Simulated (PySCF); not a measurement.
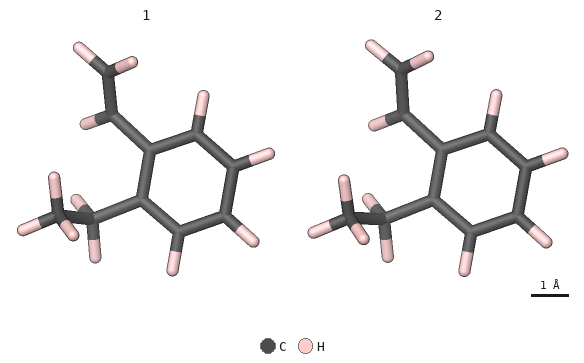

Two geometries of C10H12, drawn at one scale. One is the start of a relaxation, the other its converged end. A stick model, seen face on.

All numbers below come from PBE0-D3(BJ)/def2-SVP geometry optimisation, gas phase in PySCF 2.14.0, density-fitted response routines. 

> Which geometry has the lower energy?

Structure 2 is the relaxed one. The start comes from GFN2-xTB. The energy falls by 1.65 kcal/mol in 7 geometry steps. The largest force component goes from 0.58 to 0.018 eV/Å. An H atom moves most after the best rigid fit: 0.23 Å. By element the largest moves are H 0.23 Å, C 0.10 Å. Among the contacts that change: C–H 1.088 → 1.101 Å, C–C 1.326 → 1.339 Å, C–C 1.402 → 1.414 Å, C–C 1.383 → 1.392 Å. Bond angles that change, for instance: C–C–C 111.1° → 113.1°. The run took about 7 core-minutes on a shared host.
